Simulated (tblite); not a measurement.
# Run report: C$_{6}$H$_{10}$F$_{2}$Se, geometry relaxation

C$_{6}$H$_{10}$F$_{2}$Se, computed with GFN2-xTB geometry optimisation, gas phase (tblite 0.8.0).

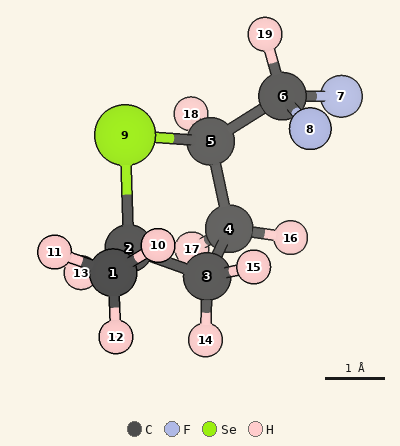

Figure 1. The structure as given in the input (ball-and-stick view, seen at a tilt; atoms are numbered from 1 in the order of the input). Bond lengths as drawn: C–C 1.51 to 1.55 Å, C–F 1.38 to 1.39 Å, C–H 1.09 to 1.12 Å and C–Se 1.94 to 1.95 Å.

## Input file
```
{"job": {"xc": "GFN2-xTB", "basis": "xTB", "kind": "relax"}, "charge": 0, "multiplicity": 1}
C      2.523800     0.372700     0.387600
C      1.284000    -0.500900     0.153700
C      0.625500    -0.218300    -1.170400
C     -0.802000    -0.761300    -1.126400
C     -1.445400    -0.387400     0.230000
C     -2.262000     0.912500     0.143100
F     -3.315800     0.765500    -0.735000
F     -1.460900     1.975300    -0.264800
Se    -0.027000    -0.212500     1.560100
H      2.223700     1.447600     0.407600
H      2.985700     0.117100     1.357800
H      3.253400     0.206000    -0.419500
H      1.589000    -1.572800     0.207200
H      1.186800    -0.690800    -2.006600
H      0.571600     0.889200    -1.358900
H     -1.396300    -0.402800    -1.972500
H     -0.749100    -1.874700    -1.185500
H     -2.126900    -1.208100     0.545900
H     -2.668000     1.153000     1.156000
```

The first line tells a small driver script what to run in tblite; the rest is the geometry in Å.

Hardware: 1 CPU thread, shared host.

Launched with:
```bash
OMP_NUM_THREADS=1 python <driver script> task.json out
```

## Output
```
step      E/eV     max force
  0    -832.42274    1.489
  1    -832.56034    0.845
  2    -832.60858    0.371
  3    -832.61588    0.186
  4    -832.62056    0.151
  5    -832.62311    0.132
  6    -832.62564    0.139
  7    -832.62789    0.166
  8    -832.63031    0.135
  9    -832.63206    0.096
 10    -832.63325    0.086
 11    -832.63423    0.090
 12    -832.63539    0.118
 13    -832.63668    0.128
 14    -832.63797    0.081
 15    -832.63920    0.084
 16    -832.64045    0.087
 17    -832.64164    0.117
 18    -832.64255    0.087
 19    -832.64319    0.052
 20    -832.64374    0.058
 21    -832.64431    0.082
 22    -832.64487    0.077
 23    -832.64533    0.053
 24    -832.64569    0.050
 25    -832.64603    0.064
 26    -832.64633    0.072
 27    -832.64655    0.043
 28    -832.64668    0.027
 29    -832.64668    0.027
 30    -832.64674    0.023
 31    -832.64686    0.026
 32    -832.64690    0.027
 33    -832.64700    0.024
 34    -832.64706    0.023
 35    -832.64711    0.016
 36    -832.64716    0.017
 37    -832.64720    0.014
 38    -832.64724    0.014
 39    -832.64728    0.015
 40    -832.64731    0.015
 41    -832.64734    0.016
 42    -832.64737    0.013
 43    -832.64739    0.013
 44    -832.64741    0.012
 45    -832.64742    0.009
 46    -832.64743    0.009
 47    -832.64744    0.008
 48    -832.64745    0.009
 49    -832.64746    0.007
 50    -832.64747    0.007
 51    -832.64747    0.006
 52    -832.64748    0.007
 53    -832.64749    0.008
 54    -832.64749    0.010
 55    -832.64751    0.010
 56    -832.64752    0.010
 57    -832.64753    0.009
 58    -832.64754    0.006
 59    -832.64755    0.007
 60    -832.64756    0.006
 61    -832.64756    0.005
 62    -832.64757    0.006
 63    -832.64757    0.005
 64    -832.64758    0.004
 65    -832.64758    0.004
```

## Trajectory as extended XYZ (Å, eV, eV/Å), 12 frames, from step=0 to step=65
```
19
Properties=species:S:1:pos:R:3:forces:R:3 step=0 energy=-832.42274
C     2.5238    0.3727    0.3876   -0.0990   0.2890   0.1330
C     1.2840   -0.5009    0.1537    1.4350  -0.3630  -0.1590
C     0.6255   -0.2183   -1.1704   -0.4180   0.7940  -0.8450
C    -0.8020   -0.7613   -1.1264    0.2050  -0.8100   0.2450
C    -1.4454   -0.3874    0.2300   -0.7340  -0.2220  -0.9030
C    -2.2620    0.9125    0.1431    0.2960   0.0180   0.2410
F    -3.3158    0.7655   -0.7350    0.9100   0.3980   0.5320
F    -1.4609    1.9753   -0.2648   -1.0460  -1.0310   0.1600
Se   -0.0270   -0.2125    1.5601   -0.2810   0.1370   0.5120
H     2.2237    1.4476    0.4076    0.3040  -0.8050  -0.0490
H     2.9857    0.1171    1.3578   -0.1460   0.1690  -0.4620
H     3.2534    0.2060   -0.4195   -0.2560   0.1340   0.3520
H     1.5890   -1.5728    0.2072   -0.1880   0.4570  -0.0170
H     1.1868   -0.6908   -2.0066   -0.2660   0.3500   0.5100
H     0.5716    0.8892   -1.3589    0.1910  -0.8800   0.1990
H    -1.3963   -0.4028   -1.9725    0.0200  -0.0180   0.2420
H    -0.7491   -1.8747   -1.1855   -0.1120   0.6400   0.0060
H    -2.1269   -1.2081    0.5459    0.1430   0.5630  -0.0920
H    -2.6680    1.1530    1.1560    0.0420   0.1830  -0.6050
19
Properties=species:S:1:pos:R:3:forces:R:3 step=5 energy=-832.62311
C     2.5291    0.3722    0.3868    0.0380   0.0230   0.0040
C     1.3193   -0.5006    0.1389    0.0310  -0.0370   0.0940
C     0.6154   -0.2090   -1.1745   -0.0190   0.0670  -0.0600
C    -0.7963   -0.7768   -1.1223   -0.0080  -0.0800   0.0340
C    -1.4592   -0.3999    0.2021   -0.0700  -0.0330   0.0630
C    -2.2497    0.8922    0.1578   -0.0360   0.1180  -0.0470
F    -3.2814    0.7931   -0.7204   -0.0430  -0.0140  -0.0300
F    -1.5035    1.9356   -0.2701    0.0520  -0.0290  -0.0420
Se   -0.0441   -0.2109    1.5729    0.0180  -0.0380   0.0030
H     2.2368    1.4203    0.4034    0.0300   0.0060  -0.0240
H     2.9870    0.1262    1.3430    0.0440   0.0010  -0.0050
H     3.2557    0.2185   -0.4063    0.0940   0.0250  -0.0170
H     1.5868   -1.5601    0.2037    0.0130  -0.0110  -0.0120
H     1.1745   -0.6688   -1.9920   -0.0020   0.0470  -0.0230
H     0.5794    0.8676   -1.3494   -0.0130   0.0180   0.0670
H    -1.3959   -0.4083   -1.9560   -0.0220  -0.0070   0.0110
H    -0.7525   -1.8654   -1.1867    0.0100  -0.0300  -0.0140
H    -2.1401   -1.1831    0.5409   -0.1190  -0.0160  -0.0180
H    -2.6710    1.1664    1.1376    0.0010  -0.0120   0.0170
19
Properties=species:S:1:pos:R:3:forces:R:3 step=11 energy=-832.63423
C     2.5451    0.3728    0.3838   -0.0260  -0.0060   0.0020
C     1.3311   -0.5026    0.1400   -0.0460  -0.0110   0.0420
C     0.6093   -0.2032   -1.1657   -0.0070   0.0180   0.0060
C    -0.8008   -0.7878   -1.1115    0.0190   0.0050  -0.0220
C    -1.4798   -0.4091    0.2064    0.0820  -0.0230   0.0280
C    -2.2538    0.8967    0.1494    0.0230  -0.0250  -0.0090
F    -3.2894    0.7988   -0.7261    0.0060   0.0090  -0.0020
F    -1.4918    1.9230   -0.2897   -0.0080  -0.0140  -0.0120
Se   -0.0472   -0.2296    1.5753   -0.0240  -0.0470  -0.0390
H     2.2523    1.4205    0.3945    0.0100   0.0150   0.0080
H     3.0073    0.1309    1.3392   -0.0010   0.0020   0.0050
H     3.2825    0.2278   -0.4037   -0.0160  -0.0370  -0.0210
H     1.5953   -1.5634    0.1993    0.0310   0.0130  -0.0130
H     1.1678   -0.6417   -1.9962   -0.0330   0.0290   0.0030
H     0.5681    0.8764   -1.3200   -0.0610   0.0020   0.0420
H    -1.4024   -0.4190   -1.9434   -0.0080  -0.0150  -0.0340
H    -0.7478   -1.8763   -1.1874    0.0090   0.0170   0.0490
H    -2.1852   -1.1793    0.5341    0.0370   0.0190  -0.0060
H    -2.6703    1.1742    1.1310    0.0140   0.0470  -0.0270
19
Properties=species:S:1:pos:R:3:forces:R:3 step=17 energy=-832.64164
C     2.5468    0.3718    0.3837   -0.0100  -0.0120  -0.0020
C     1.3293   -0.5047    0.1474    0.0280   0.0190  -0.1120
C     0.5969   -0.1893   -1.1527   -0.0080  -0.0170   0.0310
C    -0.8024   -0.7955   -1.1085   -0.0020   0.0090   0.0370
C    -1.4806   -0.4137    0.2074   -0.0350   0.0170  -0.0170
C    -2.2451    0.8985    0.1391    0.0150  -0.0050   0.0010
F    -3.2854    0.7974   -0.7312    0.0170  -0.0120  -0.0040
F    -1.4773    1.9108   -0.3190    0.0140   0.0420  -0.0260
Se   -0.0534   -0.2720    1.5781    0.0120   0.0100   0.0540
H     2.2692    1.4238    0.3905   -0.0280  -0.0090  -0.0090
H     3.0175    0.1344    1.3363   -0.0270  -0.0190   0.0110
H     3.2789    0.2106   -0.4077   -0.0510  -0.0040   0.0090
H     1.6174   -1.5606    0.1870   -0.0390   0.0020  -0.0160
H     1.1508   -0.5979   -2.0004    0.0280   0.0600   0.0160
H     0.5237    0.8925   -1.2707    0.0230   0.0050  -0.0160
H    -1.4067   -0.4417   -1.9479    0.0330  -0.0500   0.0340
H    -0.7345   -1.8835   -1.1627    0.0160  -0.0130  -0.0190
H    -2.1966   -1.1750    0.5273   -0.0100  -0.0210   0.0170
H    -2.6581    1.2034    1.1134    0.0250  -0.0030   0.0120
19
Properties=species:S:1:pos:R:3:forces:R:3 step=23 energy=-832.64533
C     2.5411    0.3692    0.3835    0.0000  -0.0070  -0.0010
C     1.3265   -0.5045    0.1423   -0.0110  -0.0060   0.0290
C     0.5901   -0.1779   -1.1469    0.0070   0.0150  -0.0150
C    -0.7987   -0.8033   -1.0994    0.0000  -0.0130  -0.0300
C    -1.4803   -0.4163    0.2122   -0.0090   0.0120  -0.0360
C    -2.2342    0.9021    0.1328   -0.0010   0.0070   0.0080
F    -3.2772    0.7945   -0.7335    0.0050  -0.0080   0.0110
F    -1.4699    1.9124   -0.3390    0.0160  -0.0260  -0.0020
Se   -0.0524   -0.2894    1.5856    0.0060   0.0160   0.0050
H     2.2644    1.4216    0.3866   -0.0130  -0.0190   0.0100
H     3.0083    0.1279    1.3369   -0.0060   0.0040  -0.0070
H     3.2666    0.2017   -0.4112    0.0220   0.0200   0.0110
H     1.6120   -1.5609    0.1711   -0.0210  -0.0130  -0.0100
H     1.1523   -0.5575   -2.0013    0.0070  -0.0190  -0.0160
H     0.5073    0.9041   -1.2519   -0.0150   0.0250   0.0060
H    -1.4027   -0.4685   -1.9437   -0.0380   0.0100  -0.0090
H    -0.7193   -1.8906   -1.1515    0.0400  -0.0230   0.0270
H    -2.2032   -1.1737    0.5306    0.0080   0.0280   0.0040
H    -2.6401    1.2184    1.1061    0.0030  -0.0040   0.0140
19
Properties=species:S:1:pos:R:3:forces:R:3 step=29 energy=-832.64668
C     2.5379    0.3659    0.3834    0.0040   0.0000   0.0060
C     1.3229   -0.5058    0.1403    0.0000   0.0000  -0.0060
C     0.5885   -0.1718   -1.1488   -0.0090  -0.0020  -0.0080
C    -0.7965   -0.8070   -1.1014   -0.0060   0.0050   0.0100
C    -1.4781   -0.4158    0.2093    0.0070  -0.0030   0.0220
C    -2.2292    0.9029    0.1314    0.0020   0.0050   0.0000
F    -3.2753    0.7929   -0.7306   -0.0020   0.0170   0.0040
F    -1.4633    1.9095   -0.3447   -0.0040   0.0030  -0.0080
Se   -0.0518   -0.2883    1.5860   -0.0020   0.0070  -0.0190
H     2.2563    1.4167    0.3883   -0.0020  -0.0010   0.0120
H     3.0029    0.1250    1.3374    0.0050  -0.0030   0.0100
H     3.2672    0.2049   -0.4089    0.0090   0.0040   0.0030
H     1.6004   -1.5648    0.1629    0.0010   0.0040   0.0010
H     1.1556   -0.5466   -2.0030   -0.0160   0.0010  -0.0050
H     0.5004    0.9112   -1.2470   -0.0040  -0.0130  -0.0030
H    -1.4092   -0.4793   -1.9430    0.0050  -0.0250  -0.0090
H    -0.7032   -1.8948   -1.1422    0.0010   0.0170   0.0000
H    -2.2041   -1.1667    0.5336    0.0040  -0.0150  -0.0110
H    -2.6309    1.2212    1.1062    0.0060  -0.0030   0.0010
19
Properties=species:S:1:pos:R:3:forces:R:3 step=35 energy=-832.64711
C     2.5392    0.3658    0.3854   -0.0030   0.0010   0.0010
C     1.3241   -0.5051    0.1382   -0.0070   0.0010  -0.0040
C     0.5874   -0.1718   -1.1504   -0.0040   0.0000  -0.0100
C    -0.7973   -0.8071   -1.1009    0.0030  -0.0090  -0.0040
C    -1.4794   -0.4156    0.2088    0.0140  -0.0030   0.0080
C    -2.2294    0.9041    0.1320    0.0000  -0.0020  -0.0040
F    -3.2770    0.7983   -0.7284   -0.0120   0.0000   0.0040
F    -1.4634    1.9097   -0.3464    0.0040  -0.0020   0.0070
Se   -0.0508   -0.2847    1.5834   -0.0110  -0.0020  -0.0090
H     2.2563    1.4162    0.3943    0.0020   0.0050   0.0040
H     3.0033    0.1231    1.3397   -0.0050  -0.0090   0.0020
H     3.2704    0.2077   -0.4057    0.0030   0.0060   0.0010
H     1.6011   -1.5641    0.1623   -0.0010   0.0010  -0.0050
H     1.1494   -0.5477   -2.0073    0.0070   0.0030   0.0000
H     0.4982    0.9107   -1.2492    0.0030  -0.0010  -0.0030
H    -1.4096   -0.4872   -1.9457   -0.0010   0.0030   0.0000
H    -0.7019   -1.8942   -1.1395    0.0060  -0.0100   0.0090
H    -2.2023   -1.1708    0.5305   -0.0040   0.0140   0.0040
H    -2.6283    1.2219    1.1082    0.0050   0.0030  -0.0020
19
Properties=species:S:1:pos:R:3:forces:R:3 step=41 energy=-832.64734
C     2.5388    0.3663    0.3870   -0.0010   0.0000   0.0000
C     1.3237   -0.5037    0.1349    0.0010   0.0000   0.0050
C     0.5866   -0.1721   -1.1537    0.0050   0.0050   0.0010
C    -0.7971   -0.8099   -1.1013    0.0050   0.0010  -0.0050
C    -1.4793   -0.4153    0.2075   -0.0020  -0.0010  -0.0040
C    -2.2290    0.9045    0.1318    0.0010   0.0070   0.0020
F    -3.2805    0.8014   -0.7241    0.0050  -0.0030  -0.0040
F    -1.4621    1.9094   -0.3464    0.0000   0.0040  -0.0100
Se   -0.0518   -0.2831    1.5798    0.0090  -0.0040   0.0130
H     2.2573    1.4171    0.4007   -0.0030   0.0000   0.0030
H     3.0003    0.1177    1.3413   -0.0060  -0.0020  -0.0020
H     3.2728    0.2124   -0.4025   -0.0040   0.0000  -0.0020
H     1.6006   -1.5626    0.1592    0.0010  -0.0030  -0.0040
H     1.1488   -0.5472   -2.0108    0.0030  -0.0020   0.0030
H     0.4969    0.9102   -1.2528   -0.0050   0.0060  -0.0060
H    -1.4101   -0.4932   -1.9467   -0.0030  -0.0070  -0.0020
H    -0.6984   -1.8971   -1.1343   -0.0010  -0.0010  -0.0010
H    -2.2032   -1.1685    0.5308   -0.0060  -0.0020   0.0020
H    -2.6242    1.2228    1.1090    0.0010   0.0000   0.0110
19
Properties=species:S:1:pos:R:3:forces:R:3 step=47 energy=-832.64744
C     2.5381    0.3666    0.3878   -0.0020   0.0000   0.0010
C     1.3232   -0.5029    0.1339    0.0010   0.0010  -0.0010
C     0.5863   -0.1711   -1.1550   -0.0010  -0.0020   0.0030
C    -0.7966   -0.8110   -1.1016   -0.0010   0.0010   0.0030
C    -1.4788   -0.4151    0.2074   -0.0050   0.0030  -0.0060
C    -2.2277    0.9057    0.1321    0.0030   0.0000  -0.0010
F    -3.2803    0.8020   -0.7225    0.0020  -0.0030   0.0040
F    -1.4623    1.9103   -0.3489    0.0020   0.0010   0.0000
Se   -0.0508   -0.2846    1.5804   -0.0010  -0.0050  -0.0020
H     2.2566    1.4175    0.4047   -0.0020  -0.0030   0.0010
H     2.9979    0.1146    1.3420    0.0040   0.0020  -0.0020
H     3.2723    0.2147   -0.4020   -0.0040   0.0010   0.0020
H     1.6004   -1.5620    0.1564   -0.0010   0.0030  -0.0020
H     1.1499   -0.5471   -2.0109   -0.0030   0.0010   0.0000
H     0.4950    0.9111   -1.2561    0.0000  -0.0030   0.0020
H    -1.4109   -0.4981   -1.9478    0.0000  -0.0010   0.0040
H    -0.6965   -1.8983   -1.1322    0.0020   0.0030   0.0010
H    -2.2046   -1.1667    0.5310    0.0040  -0.0010  -0.0020
H    -2.6210    1.2234    1.1107    0.0040   0.0030  -0.0060
19
Properties=species:S:1:pos:R:3:forces:R:3 step=53 energy=-832.64749
C     2.5371    0.3669    0.3887    0.0000   0.0010  -0.0010
C     1.3227   -0.5028    0.1338    0.0020  -0.0030  -0.0030
C     0.5858   -0.1707   -1.1550   -0.0020   0.0000  -0.0010
C    -0.7964   -0.8115   -1.1014   -0.0030  -0.0010   0.0020
C    -1.4786   -0.4147    0.2068    0.0010  -0.0010   0.0050
C    -2.2261    0.9067    0.1315    0.0000  -0.0040   0.0020
F    -3.2801    0.8013   -0.7211    0.0010   0.0050   0.0000
F    -1.4614    1.9112   -0.3511   -0.0020  -0.0070  -0.0030
Se   -0.0511   -0.2880    1.5805   -0.0010  -0.0010   0.0010
H     2.2548    1.4174    0.4075   -0.0010   0.0020   0.0010
H     2.9984    0.1138    1.3418    0.0000   0.0000   0.0010
H     3.2706    0.2164   -0.4019    0.0000   0.0030  -0.0030
H     1.6005   -1.5616    0.1543    0.0020  -0.0030   0.0020
H     1.1492   -0.5468   -2.0109    0.0010   0.0020  -0.0010
H     0.4937    0.9112   -1.2565    0.0020   0.0010   0.0030
H    -1.4116   -0.5005   -1.9474    0.0020   0.0010  -0.0010
H    -0.6949   -1.8986   -1.1305    0.0000  -0.0010   0.0000
H    -2.2046   -1.1661    0.5301   -0.0030   0.0030  -0.0020
H    -2.6177    1.2256    1.1103    0.0010   0.0020  -0.0010
19
Properties=species:S:1:pos:R:3:forces:R:3 step=59 energy=-832.64755
C     2.5355    0.3679    0.3894    0.0000   0.0000  -0.0010
C     1.3231   -0.5043    0.1332   -0.0020   0.0000   0.0050
C     0.5853   -0.1709   -1.1547    0.0010   0.0000   0.0020
C    -0.7965   -0.8127   -1.1004    0.0010  -0.0010  -0.0030
C    -1.4791   -0.4153    0.2072    0.0010  -0.0010   0.0000
C    -2.2238    0.9076    0.1310    0.0000   0.0040  -0.0030
F    -3.2801    0.8027   -0.7188   -0.0050  -0.0020   0.0000
F    -1.4589    1.9089   -0.3574    0.0060   0.0040   0.0000
Se   -0.0515   -0.2945    1.5811    0.0000   0.0010  -0.0030
H     2.2507    1.4177    0.4124   -0.0030  -0.0010  -0.0010
H     2.9994    0.1131    1.3408   -0.0010  -0.0020  -0.0010
H     3.2675    0.2221   -0.4034    0.0030   0.0030  -0.0010
H     1.6025   -1.5628    0.1522    0.0040   0.0020   0.0010
H     1.1481   -0.5449   -2.0120   -0.0010  -0.0010   0.0040
H     0.4932    0.9112   -1.2542   -0.0010   0.0000   0.0010
H    -1.4117   -0.5031   -1.9470   -0.0010   0.0000  -0.0030
H    -0.6933   -1.8997   -1.1280   -0.0040  -0.0010  -0.0030
H    -2.2079   -1.1648    0.5285   -0.0010  -0.0020   0.0030
H    -2.6124    1.2310    1.1095    0.0020  -0.0020   0.0020
19
Properties=species:S:1:pos:R:3:forces:R:3 step=65 energy=-832.64758
C     2.5348    0.3685    0.3895   -0.0020   0.0000   0.0000
C     1.3233   -0.5050    0.1335    0.0000   0.0000  -0.0010
C     0.5850   -0.1713   -1.1540    0.0010  -0.0030   0.0000
C    -0.7968   -0.8134   -1.1006    0.0010   0.0000  -0.0010
C    -1.4795   -0.4156    0.2070    0.0000   0.0000  -0.0040
C    -2.2226    0.9083    0.1303    0.0000  -0.0010   0.0020
F    -3.2808    0.8034   -0.7174    0.0020   0.0020   0.0000
F    -1.4569    1.9083   -0.3599   -0.0030  -0.0010   0.0000
Se   -0.0519   -0.2967    1.5810    0.0020   0.0000   0.0000
H     2.2478    1.4176    0.4143    0.0010   0.0000   0.0020
H     2.9999    0.1123    1.3399    0.0000   0.0030  -0.0010
H     3.2666    0.2256   -0.4042   -0.0030   0.0010   0.0020
H     1.6046   -1.5630    0.1519   -0.0010   0.0010   0.0010
H     1.1480   -0.5447   -2.0113    0.0000  -0.0010   0.0000
H     0.4926    0.9109   -1.2526   -0.0010  -0.0040  -0.0010
H    -1.4116   -0.5041   -1.9477    0.0010   0.0010   0.0020
H    -0.6940   -1.9005   -1.1281   -0.0010   0.0000  -0.0010
H    -2.2092   -1.1642    0.5286    0.0010   0.0010  -0.0010
H    -2.6092    1.2327    1.1092    0.0010   0.0010   0.0020
```

## Summary

- outcome: converged
- total energy: −832.6476 eV
- wall time: 0.73 s
- peak memory: 0.2 GiB

Hardware used: one thread of Arm Neoverse N1. The machine was shared with other jobs.
